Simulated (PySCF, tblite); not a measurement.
# C8H11AsO: geometry, infrared bands and NMR shifts

Aim: predict the infrared bands and NMR shifts of C8H11AsO (`c1coc([C@@H]2CCC[AsH]2)c1`).

The runs use tblite 0.8.0 and PySCF 2.14.0, with density-fitted response routines of our own; the level of theory stands in each step. All values are computed, except where a source is named. Atoms are numbered from 0 throughout.

## Step 1: The molecule as given

21 atoms, charge 0, multiplicity 1; geometry from: force field or distance geometry start.

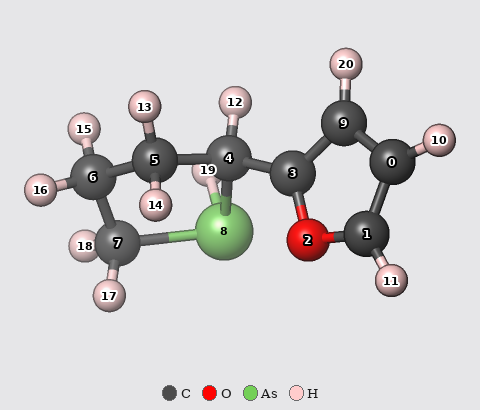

The starting geometry (carbon dark grey, oxygen red, arsenic green, hydrogen pink), atoms numbered.

## Step 2: Relaxing the molecule with GFN2-xTB

What the job is given:

```
{"job": {"kind": "relax", "xc": "GFN2-xTB", "basis": "xTB"}, "charge": 0, "multiplicity": 1}
C      3.469500    -0.016800     0.085700
C      2.894600    -0.189000     1.325000
O      1.603900    -0.295000     1.226500
C      1.273800    -0.179800    -0.055200
C     -0.130900    -0.232200    -0.561100
C     -0.903500     1.039100    -0.206000
C     -2.386000     0.717800    -0.200200
C     -2.584000    -0.550000     0.620200
As    -1.097800    -1.771600     0.193700
C      2.407900    -0.008200    -0.803200
H      4.508600     0.099800    -0.144800
H      3.434500    -0.249500     2.273000
H     -0.121700    -0.345400    -1.664600
H     -0.679000     1.846900    -0.938500
H     -0.611900     1.405700     0.812600
H     -2.737400     0.549100    -1.227400
H     -2.965900     1.557500     0.246400
H     -2.559000    -0.322700     1.700700
H     -3.564400    -1.026300     0.377700
H     -1.728200    -2.136200    -1.184600
H      2.468100     0.123900    -1.876500
```

The run is started by

```console
> OMP_NUM_THREADS=1 python probes_run.py task.json out
```

One launch serves the whole session: the jobs run in the order shown.

Standard output:

```text
step      E/eV     max force
  0    -793.29134    2.840
  1    -793.44830    0.575
  2    -793.46871    0.374
  3    -793.48570    0.333
  4    -793.49348    0.286
  5    -793.50361    0.274
  6    -793.51156    0.239
  7    -793.51698    0.175
  8    -793.52061    0.180
  9    -793.52395    0.156
 10    -793.52753    0.151
 11    -793.53159    0.180
 12    -793.53624    0.187
 13    -793.54142    0.203
 14    -793.54677    0.243
 15    -793.55115    0.198
 16    -793.55410    0.100
 17    -793.55602    0.093
 18    -793.55751    0.101
 19    -793.55896    0.122
 20    -793.56036    0.103
 21    -793.56156    0.073
 22    -793.56250    0.066
 23    -793.56324    0.078
 24    -793.56383    0.069
 25    -793.56426    0.045
 26    -793.56454    0.030
 27    -793.56471    0.030
 28    -793.56488    0.032
 29    -793.56505    0.032
 30    -793.56524    0.032
 31    -793.56543    0.034
 32    -793.56561    0.042
 33    -793.56582    0.044
 34    -793.56610    0.045
 35    -793.56646    0.056
 36    -793.56691    0.057
 37    -793.56744    0.054
 38    -793.56802    0.058
 39    -793.56866    0.069
 40    -793.56939    0.073
 41    -793.57023    0.069
 42    -793.57115    0.073
 43    -793.57213    0.069
 44    -793.57310    0.077
 45    -793.57403    0.085
 46    -793.57491    0.074
 47    -793.57569    0.071
 48    -793.57638    0.060
 49    -793.57700    0.054
 50    -793.57755    0.053
 51    -793.57799    0.052
 52    -793.57834    0.046
 53    -793.57863    0.048
 54    -793.57890    0.049
 55    -793.57914    0.045
 56    -793.57938    0.036
 57    -793.57966    0.036
 58    -793.57990    0.033
 59    -793.58026    0.044
 60    -793.58060    0.046
 61    -793.58091    0.037
 62    -793.58117    0.034
 63    -793.58147    0.051
 64    -793.58185    0.056
 65    -793.58227    0.059
 66    -793.58273    0.072
 67    -793.58323    0.067
 68    -793.58377    0.053
 69    -793.58431    0.046
 70    -793.58484    0.050
 71    -793.58540    0.054
 72    -793.58605    0.072
 73    -793.58665    0.071
 74    -793.58701    0.050
 75    -793.58687    0.078
 76    -793.58733    0.031
 77    -793.58743    0.027
 78    -793.58768    0.021
 79    -793.58781    0.022
 80    -793.58797    0.023
 81    -793.58810    0.025
 82    -793.58826    0.026
 83    -793.58840    0.023
 84    -793.58849    0.018
 85    -793.58854    0.013
 86    -793.58858    0.015
 87    -793.58862    0.016
 88    -793.58868    0.015
 89    -793.58873    0.018
 90    -793.58879    0.016
 91    -793.58883    0.014
 92    -793.58886    0.012
 93    -793.58889    0.012
 94    -793.58891    0.010
 95    -793.58894    0.012
 96    -793.58896    0.014
 97    -793.58899    0.010
 98    -793.58900    0.007
```

Relaxation path: (not every step is listed)

```tsv
step	energy from step 0 (eV)	largest force (eV/Å)
0	0.0000	2.8404
1	-0.1570	0.5750
2	-0.1774	0.3740
3	-0.1944	0.3332
4	-0.2021	0.2864
5	-0.2123	0.2738
6	-0.2202	0.2387
7	-0.2256	0.1749
8	-0.2293	0.1804
16	-0.2628	0.1005
24	-0.2725	0.0693
32	-0.2743	0.0419
40	-0.2781	0.0729
48	-0.2850	0.0599
56	-0.2880	0.0363
64	-0.2905	0.0556
72	-0.2947	0.0718
80	-0.2966	0.0227
88	-0.2973	0.0154
93	-0.2976	0.0124
94	-0.2976	0.0100
95	-0.2976	0.0117
96	-0.2976	0.0144
97	-0.2976	0.0099
98	-0.2977	0.0068
```

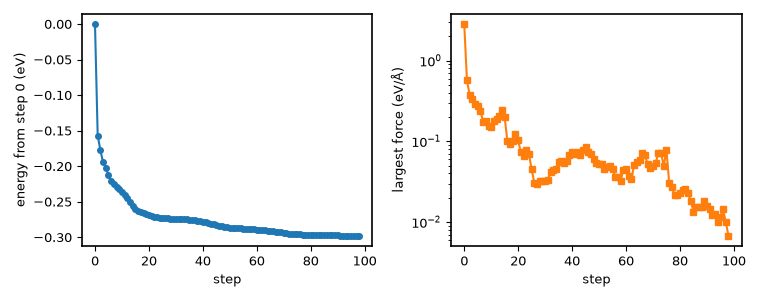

Energy and force, step by step.

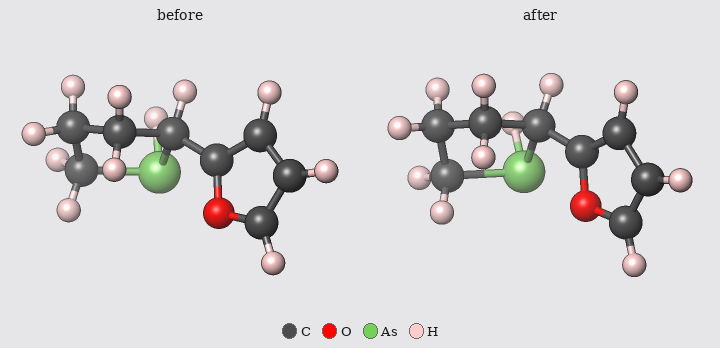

Before and after, at one scale.

Close pairs (by a distance rule), those that changed most:

```tsv
bond	before (Å)	after (Å)	change (Å)
C1–O2	1.299	1.346	+0.047
C4–As8	1.968	2.014	+0.045
As8–H19	1.559	1.518	-0.040
C0–C9	1.385	1.419	+0.034
C5–H14	1.121	1.094	-0.027
C7–H18	1.117	1.092	-0.025
O2–C3	1.329	1.352	+0.023
C5–H13	1.113	1.092	-0.021
```

The end geometry stands in the next job.

## Step 3: Infrared spectrum with GFN2-xTB

What the job is given:

```
{"job": {"kind": "ir", "xc": "GFN2-xTB", "basis": "xTB"}, "charge": 0, "multiplicity": 1}
C      3.413794     0.092989     0.246126
C      2.766907    -0.463412     1.302219
O      1.465805    -0.646590     1.011430
C      1.264176    -0.201037    -0.248826
C     -0.131898    -0.269111    -0.746726
C     -0.902958     1.021001    -0.413281
C     -2.372824     0.675837    -0.215044
C     -2.426016    -0.456019     0.801807
As    -1.071984    -1.774923     0.203639
C      2.434704     0.267189    -0.765733
H      4.452098     0.348830     0.186390
H      3.102599    -0.769070     2.273136
H     -0.126776    -0.436623    -1.828054
H     -0.767244     1.767895    -1.198275
H     -0.511466     1.437566     0.519186
H     -2.797990     0.339750    -1.165446
H     -2.936872     1.549990     0.120511
H     -2.141638    -0.086805     1.792053
H     -3.421216    -0.897067     0.882779
H     -1.886243    -2.165908    -1.016868
H      2.586123     0.682462    -1.741494
```

Standard output:

```text
mode    cm-1     km/mol
  1      37.1      0.29
  2      49.1      0.71
  3     103.3      0.19
  4     162.8      0.88
  5     270.5      1.17
  6     292.2      5.63
  7     298.8      5.20
  8     395.3      2.31
  9     471.6      7.46
 10     563.0     33.78
 11     585.9      1.31
 12     595.8      7.93
 13     645.9      7.17
 14     685.6     13.37
 15     716.0     27.26
 16     757.1      9.45
 17     781.4     21.38
 18     818.4      8.42
 19     829.4     27.86
 20     844.0      1.08
 21     859.4      0.90
 22     891.3      4.21
 23     926.4     10.68
 24     953.4     21.15
 25     989.7      5.23
 26    1015.6     11.18
 27    1043.8     18.43
 28    1066.3      7.07
 29    1089.7      5.96
 30    1100.0     21.30
 31    1126.9      1.76
 32    1143.0      1.76
 33    1147.3      2.51
 34    1204.9     20.88
 35    1219.6      6.39
 36    1244.2      2.99
 37    1249.3     10.13
 38    1259.0      0.84
 39    1317.4      0.22
 40    1332.0      1.92
 41    1368.1     12.03
 42    1452.4      0.11
 43    1482.9      2.21
 44    1492.1      6.11
 45    1496.4     33.38
 46    1597.0     10.78
 47    1832.9    790.44
 48    2919.8     19.26
 49    2927.5     31.70
 50    2942.7     27.99
 51    2956.0     56.28
 52    2956.9     83.98
 53    2964.3     73.88
 54    2973.7     61.95
 55    3166.8      3.01
 56    3176.3     24.75
 57    3186.0     23.50
```

The strongest bands and the atoms that carry them (share of the mass-weighted mode):

```tsv
cm⁻¹	km/mol	atoms
563	33.8	C7 50 %, H17 15 %, As8 12 %
1496	33.4	C1 31 %, C0 24 %, C3 17 %
1833	790.4	H19 99 %
2928	31.7	H17 82 %
2956	56.3	H14 24 %, H16 24 %, H18 23 %, H15 21 %
2957	84.0	H14 38 %, H16 33 %, H13 13 %
2964	73.9	H18 61 %, H16 15 %, H15 11 %
2974	62.0	H13 75 %, H14 11 %
```

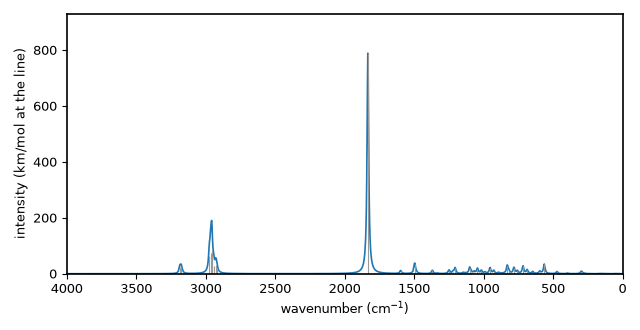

The infrared spectrum from these modes, unscaled. Lines are broadened to a width of 14 cm⁻¹ (Lorentzian).

## Step 4: Shielding tensors: PBE0/pcSseg-1

The job, as its differences from that of step 3:

```diff
@@ -1,2 +1,2 @@
-{"job": {"kind": "ir", "xc": "GFN2-xTB", "basis": "xTB"}, "charge": 0, "multiplicity": 1}
+{"job": {"kind": "nmr", "xc": "PBE0", "basis": "pcSseg-1"}, "charge": 0, "multiplicity": 1}
 C      3.413794     0.092989     0.246126
```

Level: GIAO PBE0/pcSseg-1 NMR shielding, non-relativistic, gas phase.

Standard output:

```text
coarse grid: 81144 points
cycle   1  E = -2621.4628081256  dE =  8.939e-01  |g| = 8.451e-01  |ddm| = 4.444e+00
cycle   2  E = -2621.4331286890  dE =  2.968e-02  |g| = 8.169e-01  |ddm| = 1.029e+00
cycle   3  E = -2621.5342141605  dE = -1.011e-01  |g| = 1.752e-01  |ddm| = 6.782e-01
cycle   4  E = -2621.5400331967  dE = -5.819e-03  |g| = 5.433e-02  |ddm| = 1.603e-01
cycle   5  E = -2621.5404703124  dE = -4.371e-04  |g| = 1.865e-02  |ddm| = 5.094e-02
cycle   6  E = -2621.5405517117  dE = -8.140e-05  |g| = 4.819e-03  |ddm| = 2.214e-02
cycle   7  E = -2621.5405570403  dE = -5.329e-06  |g| = 9.620e-04  |ddm| = 5.401e-03
final grid: 173040 points
cycle   8  E = -2621.5406238620  dE =  3.212e-08  |g| = 1.272e-03  |ddm| = 5.310e-03
cycle   9  E = -2621.5406233211  dE =  5.409e-07  |g| = 1.949e-03  |ddm| = 3.488e-03
cycle  10  E = -2621.5406242742  dE = -9.531e-07  |g| = 2.680e-04  |ddm| = 2.101e-03
cycle  11  E = -2621.5406242918  dE = -1.762e-08  |g| = 4.336e-05  |ddm| = 2.867e-04
cycle  12  E = -2621.5406242921  dE = -3.147e-10  |g| = 1.142e-05  |ddm| = 4.538e-05
converged SCF energy = -2621.5406242921

GIAO shielding tensors (ppm)
atom      isotropic    diamagn.    paramagn.     s11        s22        s33       span
  0 C       68.582     260.156    -191.574    -18.857     67.017    157.585    176.442
  1 C       42.430     247.314    -204.884    -35.364     54.226    108.428    143.792
  2 O       26.442     397.494    -371.052    -99.811    -46.200    225.338    325.149
  3 C       23.122     253.586    -230.464    -56.511     29.463     96.413    152.925
  4 C      147.339     244.556     -97.218    115.196    158.253    168.567     53.371
  5 C      142.631     246.771    -104.141    111.100    151.128    165.664     54.564
  6 C      146.450     249.335    -102.885    118.277    150.606    170.466     52.190
  7 C      157.503     249.506     -92.003    133.465    160.792    178.251     44.786
  8 As    1460.027    2872.620   -1412.593   1193.243   1561.840   1624.998    431.755
  9 C       76.650     252.382    -175.731     -3.745     75.200    158.496    162.240
 10 H       25.166      30.521      -5.355     23.119     25.399     26.979      3.860
 11 H       24.348      28.812      -4.464     21.108     24.959     26.977      5.869
 12 H       28.017      32.315      -4.298     23.055     26.282     34.715     11.660
 13 H       29.237      31.192      -1.954     23.664     28.178     35.871     12.207
 14 H       30.500      31.180      -0.680     25.865     30.578     35.057      9.191
 15 H       30.109      31.083      -0.974     25.767     27.388     37.172     11.405
 16 H       29.319      29.057       0.262     23.328     26.544     38.085     14.756
 17 H       30.086      30.092      -0.006     25.174     27.390     37.694     12.520
 18 H       29.660      29.078       0.582     24.199     26.506     38.275     14.075
 19 H       28.054      30.495      -2.442     21.700     23.331     39.130     17.430
 20 H       25.436      33.318      -7.882     22.544     25.015     28.748      6.205
```

Wall time 75 s (1 thread of Arm Neoverse V1, shared host); peak memory 1.2 GiB.

The references, computed at this level on geometries of the same kind, shield at (ppm): ¹H TMS 31.72, ¹³C TMS 186.9, ¹⁷O H2O 336.1, ⁷⁵As AsH3 1989. Their shielding less the atom's gives the shift. The references are single molecules in the gas phase, so shifts against H2O, NH3, PH3, H3PO4 or CFCl3 are not on the usual liquid scales and can be off by tens of ppm. Shifts against hydride references such as AlH4− lie on their own scale.

```tsv
atoms	environment	σ (ppm)	δ (ppm)
C3	substituted aromatic carbon next to the ring oxygen	23.1	163.8
C1	aromatic CH next to the ring oxygen	42.4	144.5
C0	aromatic CH	68.6	118.3
C9	aromatic CH	76.7	110.3
C5	sp3 CH2 in a ring	142.6	44.3
C6	sp3 CH2 in a ring	146.4	40.5
C4	sp3 CH bonded to As, on an aromatic ring	147.3	39.6
C7	sp3 CH2 bonded to As	157.5	29.4
H11	hydrogen on an aromatic CH next to the ring oxygen	24.35	7.37
H10	hydrogen on an aromatic CH	25.17	6.55
H20	hydrogen on an aromatic CH	25.44	6.28
H12	hydrogen on an sp3 CH bonded to As, on an aromatic ring	28.02	3.70
H19	hydrogen on an arsenic bonded to 2 C, in a 5-membered ring	28.05	3.66
H13	hydrogen on an sp3 CH2 in a ring	29.24	2.48
H16	hydrogen on an sp3 CH2 in a ring	29.32	2.40
H18	hydrogen on an sp3 CH2 bonded to As	29.66	2.06
H17	hydrogen on an sp3 CH2 bonded to As	30.09	1.63
H15	hydrogen on an sp3 CH2 in a ring	30.11	1.61
H14	hydrogen on an sp3 CH2 in a ring	30.50	1.22
O2	aromatic ring oxygen	26.4	309.6
As8	arsenic bonded to 2 C, H, in a 5-membered ring	1460	529
```

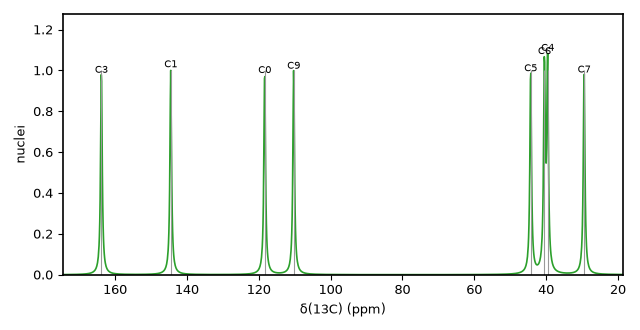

¹³C lines at the computed shifts, without couplings. Lines are broadened to a width of 0.54 ppm (Lorentzian).

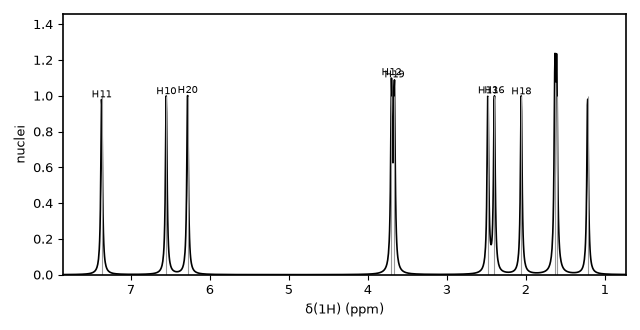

¹H lines at the computed shifts, without couplings. Lines are broadened to a width of 0.02 ppm (Lorentzian).

Charges from the same density, by scheme (e):

```tsv
atoms	Mulliken	IAO	Hirshfeld	ESP fit
C0	-0.16	-0.22	-0.09	-0.06
C1	0.16	-0.01	0.00	-0.27
O2	-0.39	-0.24	-0.06	-0.05
C3	0.28	0.16	0.05	0.17
C4	-0.44	-0.29	-0.08	0.16
C5	-0.13	-0.25	-0.07	-0.10
C6	-0.21	-0.25	-0.08	-0.13
C7	-0.36	-0.43	-0.12	-0.07
As8	0.19	0.35	0.16	-0.22
C9	-0.14	-0.24	-0.10	-0.43
```

ESP fit charges:

C0 -0.06; C1 -0.27; O2 -0.05; C3 0.17; C4 0.16; C5 -0.10; C6 -0.13; C7 -0.07; As8 -0.22; C9 -0.43; H10 0.15; H11 0.21; H12 0.03; H13 0.03; H14 0.08; H15 0.05; H16 0.05; H17 0.07; H18 0.08; H19 0.05; H20 0.21

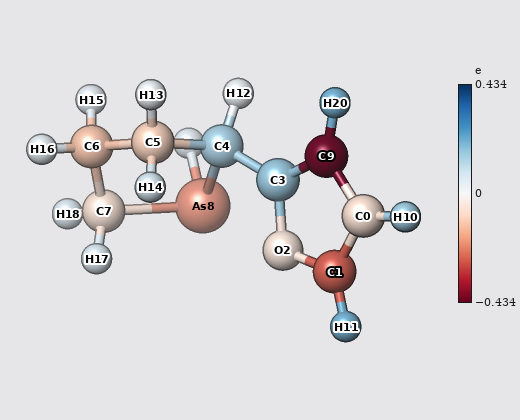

ESP fit charges, as colours on the atoms.

Mayer bond orders: C0–C1 1.62, C1–O2 1.08, O2–C3 1.05, C3–C4 0.89, C4–C5 0.95, C5–C6 1.04, C6–C7 1.01, C7–As8 1.01, C3–C9 1.57, C9–C0 1.26, As8–C4 0.97.

Ring of atoms C0, C1, O2, C3, C9: NICS(0) -11.5, NICS(1) -9.9, NICS(1)zz -24.5 ppm (means of both faces).

Ring of atoms C4, C5, C6, C7, As8: NICS(0) -6.3, NICS(1) -4.2, NICS(1)zz -2.5 ppm (means of both faces).

Orbitals, density, ELF and potential are computed afterwards from the orbital file.

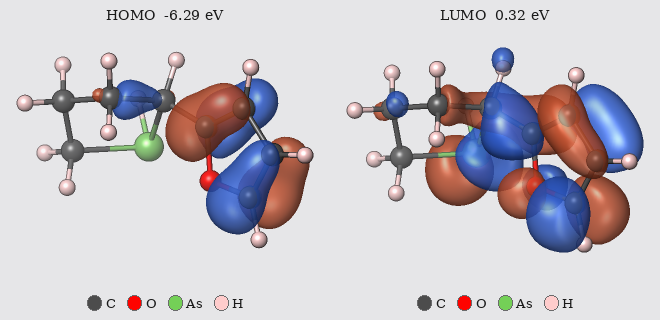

Frontier orbitals at PBE0/pcSseg-1; each surface holds 70 % of the orbital's density, blue and red mark the sign.

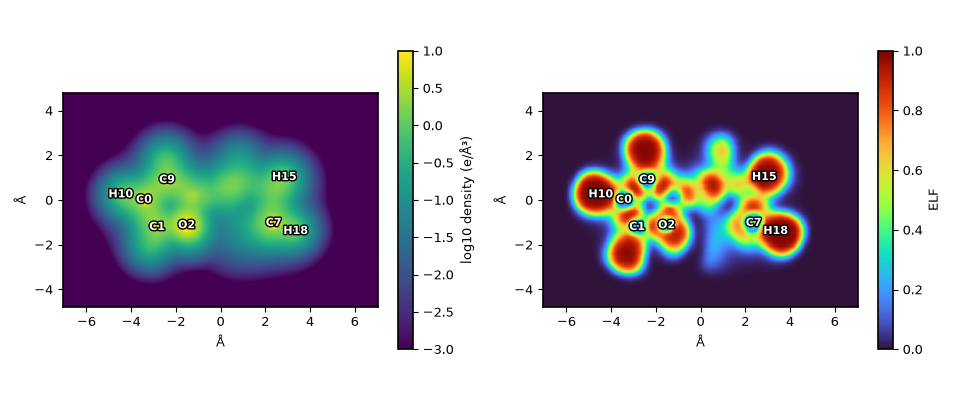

Density (left) and ELF (right) in a plane through or near 8 of the atoms.

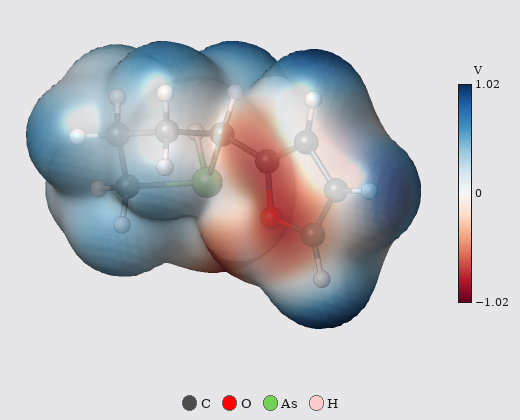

Electrostatic potential on the surface of density 0.002 e/bohr³; red is low, blue high. It runs from -1.02 V near As8 to 0.92 V near H11.

## Step 5: Summary of results

```
                                 quantity                                                                 value
strongest single infrared mode (GFN2-xTB)                                                 1833 cm⁻¹, 790 km/mol
             zero-point energy (GFN2-xTB)                                                        104.3 kcal/mol
   ¹³C shifts against TMS (PBE0/pcSseg-1)                163.8, 144.5, 118.3, 110.3, 44.3, 40.5, 39.6, 29.4 ppm
    ¹H shifts against TMS (PBE0/pcSseg-1)  7.37, 6.55, 6.28, 3.70, 3.66, 2.48, 2.40, 2.06, 1.63, 1.61, 1.22 ppm
   ¹⁷O shifts against H2O (PBE0/pcSseg-1)                                                             309.6 ppm
 ⁷⁵As shifts against AsH3 (PBE0/pcSseg-1)                                                               529 ppm
    surface potential, least and greatest                                                    -1.02 V and 0.92 V
```

In words: Over 98 steps the energy fell by 0.298 eV; of the close pairs, C1–O2 changed most, 1.299 to 1.346 Å. No mode is imaginary among the 57: a minimum at this level. The strongest single mode, at 1833 cm⁻¹, moves mainly H19. GFN2-xTB is a fitted tight-binding method: band positions and strengths are rough. Its intensities can rank the bands wrongly. At PBE0/pcSseg-1: The largest span, 432 ppm, is at As8, where the paramagnetic term is -1413 ppm. NICS(1)zz of -24 ppm above the planar ring from C0 marks a diatropic (aromatic) ring current. Spin-orbit coupling is left out, which matters for shieldings and couplings at and beside the heavy atoms.
